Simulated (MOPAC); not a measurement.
# B2HBrF2: single-point calculation

System: B2HBrF2, SMILES FB(F)BBr.
Method: PM3, closed shell, COSMO solvent benzene (MOPAC 23.2.5).

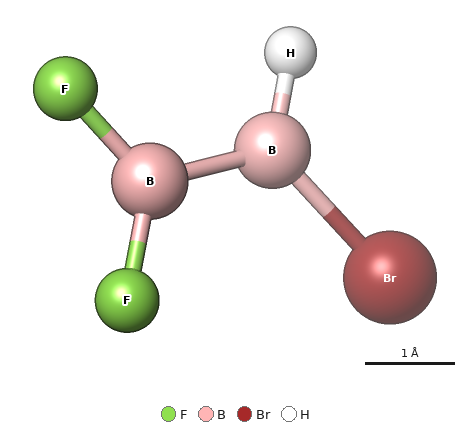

Fig. 1: The input geometry (ball-and-stick view, seen at a tilt). Bond lengths as drawn: B–B 1.66 Å, B–Br 2.00 Å, B–F 1.44 Å and B–H 1.18 Å.

**The input (run.mop)**
```
PM3 PL 1SCF EPS=2.27 MULLIK THREADS=1 AUX(PRECISION=6)


F   0.93106 1  0.03503 1  0.06602 1
B   2.37523 1  0.03146 1  0.07358 1
F   3.08821 1 -0.61043 1  1.15345 1
B   3.20993 1  0.76391 1 -1.15644 1
Br  5.21003 1  0.76588 1 -1.15671 1
H   2.62177 1  1.28729 1 -2.03687 1
```

Launched with:
```bash
obabel -:"FB(F)BBr" --gen3d -omop -xk "PM3 PL 1SCF EPS=2.27 MULLIK THREADS=1 AUX(PRECISION=6)" -O run.mop
mopac run.mop
```

**What the program printed**
```
MOPAC v23.2.5
PM3 CALCULATION RESULTS

 *  PM3        - The PM3 Hamiltonian to be used
 *  EPS=2.27   - USE COSMO IMPLICIT SOLVATION MODEL
 *  1SCF       - DO 1 SCF AND THEN STOP
 *  THREADS=1  - MULTI-THREADING NOT USED
 *  AUX        - OUTPUT AUXILIARY INFORMATION
 *  MULLIK     - THE MULLIKEN ANALYSIS TO BE PERFORMED
 *  PL         - MONITOR CONVERGENCE IN DENSITY MATRIX
PM3 PL 1SCF EPS=2.27 MULLIK THREADS=1 AUX(PRECISION=6)

   ATOM   CHEMICAL          X               Y               Z
  NUMBER   SYMBOL      (ANGSTROMS)     (ANGSTROMS)     (ANGSTROMS)

     1       F          0.93106000  *   0.03503000  *   0.06602000  *
     2       B          2.37523000  *   0.03146000  *   0.07358000  *
     3       F          3.08821000  *  -0.61043000  *   1.15345000  *
     4       B          3.20993000  *   0.76391000  *  -1.15644000  *
     5      Br          5.21003000  *   0.76588000  *  -1.15671000  *
     6       H          2.62177000  *   1.28729000  *  -2.03687000  *

          CARTESIAN COORDINATES

    NO.       ATOM           X           Y           Z

     1         F          0.9311      0.0350      0.0660
     2         B          2.3752      0.0315      0.0736
     3         F          3.0882     -0.6104      1.1535
     4         B          3.2099      0.7639     -1.1564
     5        Br          5.2100      0.7659     -1.1567
     6         H          2.6218      1.2873     -2.0369

           Empirical Formula: H F2 B2 Br  =     6 atoms

      MOLECULAR POINT GROUP   :   Cs

      RHF CALCULATION, NO. OF DOUBLY OCCUPIED LEVELS = 14

 ITERATION   1 PLS= 0.100E+01 0.000E+00 ENERGY     2225.748566 DELTAE 2125.7485662
 ITERATION   2 PLS= 0.110E+01 0.000E+00 ENERGY       -9.888150 DELTAE-2235.6367161
 ITERATION   3 PLS= 0.116E+00 0.000E+00 ENERGY      -97.850284 DELTAE  -87.9621344
 ITERATION   4 PLS= 0.751E-01 0.000E+00 ENERGY     -149.018195 DELTAE  -51.1679106
 ITERATION   5 PLS= 0.272E-01 0.000E+00 ENERGY     -126.322947 DELTAE   22.6952481
 ITERATION   6 PLS= 0.227E-01 0.000E+00 ENERGY     -127.589383 DELTAE   -1.2664361
 ITERATION   7 PLS= 0.555E-01 0.000E+00 ENERGY     -126.831157 DELTAE    0.7582263
 ITERATION   8 PLS= 0.770E-01 0.000E+00 ENERGY     -127.947194 DELTAE   -1.1160377
 ITERATION   9 PLS= 0.322E-01 0.000E+00 ENERGY     -130.301174 DELTAE   -2.3539795
 ITERATION  10 PLS= 0.867E-02 0.000E+00 ENERGY     -130.405482 DELTAE   -0.1043081
 ITERATION  11 PLS= 0.555E-02 0.000E+00 ENERGY     -130.396615 DELTAE    0.0088673
 ITERATION  12 PLS= 0.404E-02 0.000E+00 ENERGY     -130.403801 DELTAE   -0.0071863
 ITERATION  13 PLS= 0.286E-02 0.000E+00 ENERGY     -130.428536 DELTAE   -0.0247348
 ITERATION  14 PLS= 0.810E-04 0.000E+00 ENERGY     -130.411015 DELTAE    0.0175210
 ITERATION  15 PLS= 0.310E-04 0.000E+00 ENERGY     -130.411023 DELTAE   -0.0000086
 ITERATION   1 PLS= 0.250E-04 0.000E+00 ENERGY     -132.322206 DELTAE -232.3222059
 ITERATION   2 PLS= 0.693E-02 0.000E+00 ENERGY     -132.385016 DELTAE   -0.0628103
 ITERATION   3 PLS= 0.283E-02 0.000E+00 ENERGY     -132.394202 DELTAE   -0.0091862
 ITERATION   4 PLS= 0.125E-02 0.000E+00 ENERGY     -132.401821 DELTAE   -0.0076186
 ITERATION   5 PLS= 0.573E-03 0.000E+00 ENERGY     -132.399237 DELTAE    0.0025836
 ITERATION   6 PLS= 0.520E-03 0.000E+00 ENERGY     -132.399446 DELTAE   -0.0002083
 ITERATION   7 PLS= 0.379E-03 0.000E+00 ENERGY     -132.400151 DELTAE   -0.0007056
 ITERATION   8 PLS= 0.637E-04 0.000E+00 ENERGY     -132.399661 DELTAE    0.0004903

 -------------------------------------------------------------------------------
 PM3 PL 1SCF EPS=2.27 MULLIK THREADS=1 AUX(PRECISION=6)

     1SCF WAS SPECIFIED, SO BFGS WAS NOT USED
     SCF FIELD WAS ACHIEVED

                              PM3 CALCULATION

          FINAL HEAT OF FORMATION =       -132.39966 KCAL/MOL =    -553.96019 KJ/MOL
          VAN DER WAALS AREA      =        120.70 SQUARE ANGSTROMS

          DIELECTRIC ENERGY       =         -0.08988 EV
          COSMO AREA              =        120.70 SQUARE ANGSTROMS
          COSMO VOLUME            =        107.13 CUBIC ANGSTROMS

          IONIZATION POTENTIAL    =         11.827658 EV
          HOMO LUMO ENERGIES (EV) =        -11.828 -2.109
          NO. OF FILLED LEVELS    =         14
          MOLECULAR WEIGHT        =        140.5287         POINT GROUP:  Cs

          MOLECULAR DIMENSIONS (Angstroms)

            Atom       Atom       Distance
           Br     5    F     1     4.50986
            H     6    F     3     3.66936
            B     4    F     1     0.00020

          SCF CALCULATIONS        =          2

          WALL-CLOCK TIME         =      0.016 SECONDS
          COMPUTATION TIME        =      0.014 SECONDS

   ATOM   CHEMICAL          X               Y               Z
  NUMBER   SYMBOL      (ANGSTROMS)     (ANGSTROMS)     (ANGSTROMS)

     1       F          0.93106000  *   0.03503000  *   0.06602000  *
     2       B          2.37523000  *   0.03146000  *   0.07358000  *
     3       F          3.08821000  *  -0.61043000  *   1.15345000  *
     4       B          3.20993000  *   0.76391000  *  -1.15644000  *
     5      Br          5.21003000  *   0.76588000  *  -1.15671000  *
     6       H          2.62177000  *   1.28729000  *  -2.03687000  *

                             CARTESIAN COORDINATES

   1    F        0.931060000     0.035030000     0.066020000
   2    B        2.375230000     0.031460000     0.073580000
   3    F        3.088210000    -0.610430000     1.153450000
   4    B        3.209930000     0.763910000    -1.156440000
   5   Br        5.210030000     0.765880000    -1.156710000
   6    H        2.621770000     1.287290000    -2.036870000

           Empirical Formula: H F2 B2 Br  =     6 atoms

      MOLECULAR POINT GROUP   :   Cs

                  EIGENVALUES
 -27.97318 -24.63479 -24.35268 -21.77627 -18.84364 -18.34357 -17.97020 -17.71254
 -16.47791 -16.38709 -14.37431 -13.82179 -12.43484 -11.82766  -2.10928  -0.66670
   0.72273   1.02537   2.61644   2.73953   3.37164

              NET ATOMIC CHARGES AND DIPOLE CONTRIBUTIONS

  ATOM NO.   TYPE          CHARGE      No. of ELECS.   s-Pop       p-Pop
    1          F          -0.099828        7.0998     1.64729     5.45254
    2          B           0.048230        2.9518     1.11559     1.83618
    3          F          -0.103640        7.1036     1.64813     5.45551
    4          B           0.068361        2.9316     1.15603     1.77561
    5         Br          -0.035975        7.0360     1.89731     5.13867
    6          H           0.122852        0.8771     0.87715
 DIPOLE           X         Y         Z       TOTAL
 POINT-CHG.     0.267     1.172    -1.971     2.309
 HYBRID        -0.477    -0.492     0.825     1.072
 SUM           -0.210     0.680    -1.146     1.349

          ATOMIC ORBITAL ELECTRON POPULATIONS

     Atom    s        px        py        pz
    1  F   1.64729   1.63819   1.88179   1.93256
    2  B   1.11559   0.73422   0.42769   0.67427
    3  F   1.64813   1.86028   1.82297   1.77225
    4  B   1.15603   0.75746   0.32634   0.69181
    5 Br   1.89731   1.27373   1.90594   1.95900
    6  H   0.87715

           MULLIKEN POPULATION ANALYSIS

        MULLIKEN POPULATIONS AND CHARGES

      NO.  ATOM   POPULATION      CHARGE
        1    F     7.125073     -0.125073
        2    B     2.986418      0.013582
        3    F     7.127771     -0.127771
        4    B     2.875825      0.124175
        5   Br     7.085244     -0.085244
        6    H     0.799670      0.200330

 *                    *
 * JOB ENDED NORMALLY *
 *                    *

 TOTAL JOB TIME:             0.02 SECONDS

 == MOPAC DONE ==
```

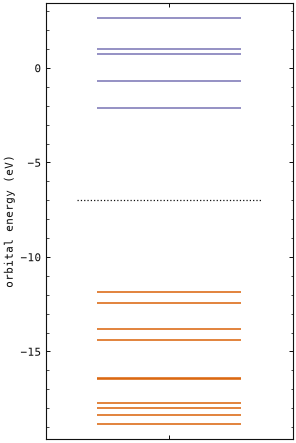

Fig. 2: Orbital energies near the frontier; the dotted line parts filled from empty levels, and levels within 0.02 eV of each other stand side by side. Highest filled −11.83 eV, lowest empty −2.11 eV, 9.72 eV apart.

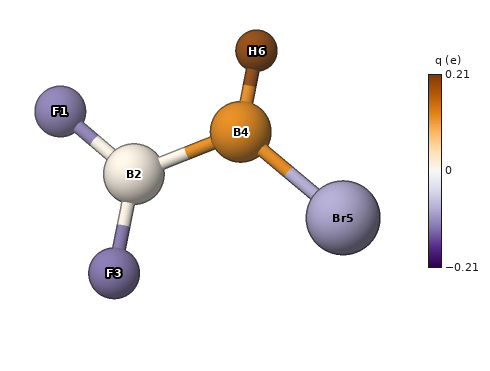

Fig. 3: Mulliken charges, as the colour of each atom (ball-and-stick view, seen at a tilt; atoms are numbered from 1 in the order of the input). By element: F −0.13, B +0.01 to +0.12, Br −0.09 and H +0.20 e.

**Results in brief**

| quantity | value |
| --- | --- |
| outcome | converged |
| heat of formation | −132.40 kcal/mol |
| basis functions | 21 |
| HOMO | −11.83 eV |
| LUMO | −2.11 eV |
| dipole moment | 1.35 D |
| hardware | 1 thread of Arm Neoverse N1, 54 GiB of memory available, shared host |
| peak memory | 0.12 GiB |

**Remarks**

MOPAC's energies along a path are heats of formation.
